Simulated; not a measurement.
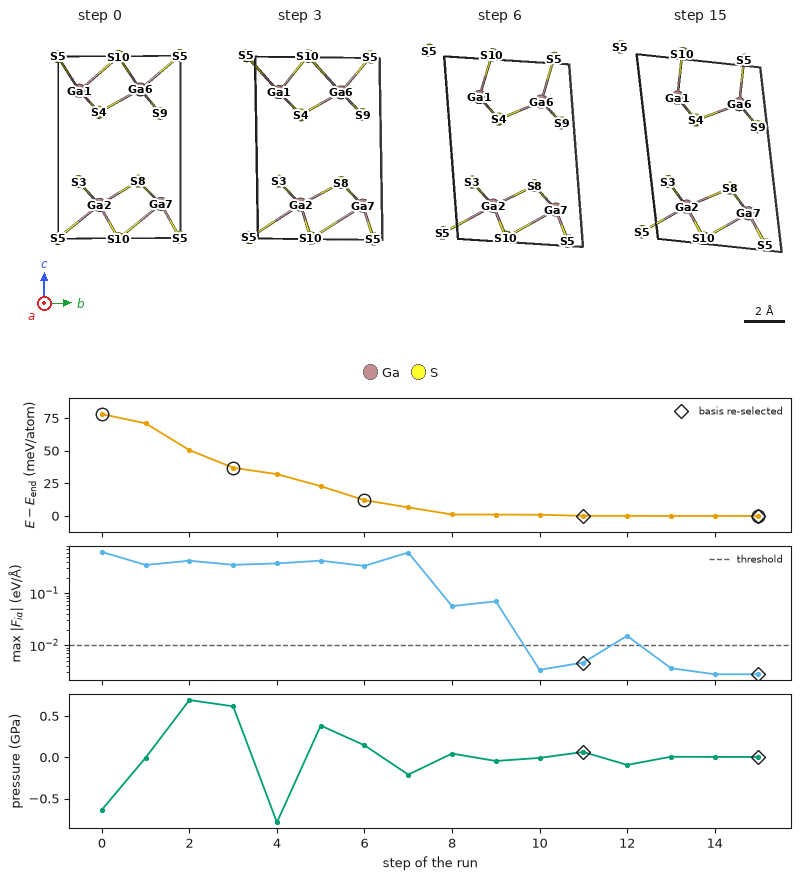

Frames of a relaxation of a crystal of Ga2S3 (built on the La2O3-164 type type), marked on the history of the run. A ball-and-stick model of the cell of the calculation, seen along the a axis.

Case: shaken.

These are results of DFT, PBEsol, plane waves, PAW, not measurements.

Input
```yaml
crystal:
  lattice:
    - [3.5032735503, 0.037231371, 0.0127646386]
    - [-3.4387869241, 6.097445491, 0.0068901226]
    - [0.033327602, 0.029628024, 9.1515865926]
  atoms:
    - { symbol: Ga, position: [0.6562906624, 0.170841496, 0.8120517363] }
    - { symbol: Ga, position: [0.3422619204, 0.335017095, 0.1843216976] }
    - { symbol: S, position: [0.6544628852, 0.1651303578, 0.3125899537] }
    - { symbol: S, position: [0.3333317362, 0.3325485897, 0.6927594835] }
    - { symbol: S, position: [-0.0107280734, -0.0061163495, 0.0013666503] }
    - { symbol: Ga, position: [0.6792911611, 0.6703418487, 0.8170769089] }
    - { symbol: Ga, position: [0.3312151818, 0.8401802567, 0.1876149603] }
    - { symbol: S, position: [0.6480489437, 0.6543324853, 0.3132942055] }
    - { symbol: S, position: [0.3374269382, 0.8346548405, 0.6850222073] }
    - { symbol: S, position: [0.0019123019, 0.492628051, -0.0022619129] }
kpoints:
  mp_grid: { grid: [6, 6, 2] }
hamiltonian:
  xc: pbesol
scf:
  occupations: { method: fermi_dirac, width: 0.05 }
relax:
  f_tol: 0.01
  cell: {}
  max_steps: 120
```

Run as
```bash
dft run input.yaml --threads 2 --pin off --max-ram 2211MiB --backend cpu --events-out ev --progress --plain --runs-dir out
```

Describe the path.

Answer. The atom that moves furthest relative to the cell is Ga6 (0.88 Å roughly along [3 3 −1]). Largest moves by element: Ga 0.88 Å, S 0.85 Å. The drawn cell changes as follows: a 3.503 → 3.591 Å (+2.5 %), b 7.000 → 7.175 Å (+2.5 %), c 9.152 → 9.343 Å (+2.1 %), α 89.9° → 101.2°, β 89.6° → 90.0°, γ 118.8° → 120.0°; the volume changes by +3.3 %. Near-neighbour distances that change, for instance: Ga6–S10 2.633 → 4.220 Å, Ga1–S5 2.672 → 4.221 Å, Ga1–S5 (another image) 2.704 → 4.220 Å, Ga1–S10 2.616 → 2.213 Å. Bonds break: Ga1–S5 (2.67 → 4.22 Å), Ga1–S5 (2.70 → 4.22 Å), Ga6–S10 (2.63 → 4.22 Å), Ga6–S10 (2.65 → 4.22 Å). Among the angles between lasting bonds that change: S9–Ga1–S10 168.3° → 116.3°, Ga1–S10–Ga7 176.5° → 125.6°, S4–Ga1–S10 86.7° → 116.6°. Within 0.06 Å the space group is P1 at the start and R3m at the end; at a tighter tolerance small leftover displacements or strains of the cell lower it. After 13 accepted moves (15 points after the start) the energy has fallen by 78.2 meV per atom. The largest force component goes from 0.62 to 0.0028 eV/Å. The pressure goes from −0.63 to 0.00 GPa. The SCF was repeated twice at an unchanged geometry on a basis and grid sized afresh for the cell, which shifted the energy by 0.8 meV per atom at most. From step 0 to 3: S atoms move most (0.43 Å), volume +0.6 %, energy −41.2 meV per atom. From step 3 to 6: Ga atoms move most (0.51 Å), volume +2.9 %, energy −24.9 meV per atom. From step 6 to 15: Ga atoms move most (0.25 Å), volume −0.3 %, energy −12.1 meV per atom.

Limits of the set-up: layers or molecules are held without a dispersion correction, so their spacing is unreliable.

The PBEsol relaxation behind this (10 atoms in its input) needed 7.8 min on 2 threads of Intel Xeon at 2.5 GHz (Skylake/Cascade Lake), with a peak memory of 0.66 GiB. The host was shared, and the program was a development build.
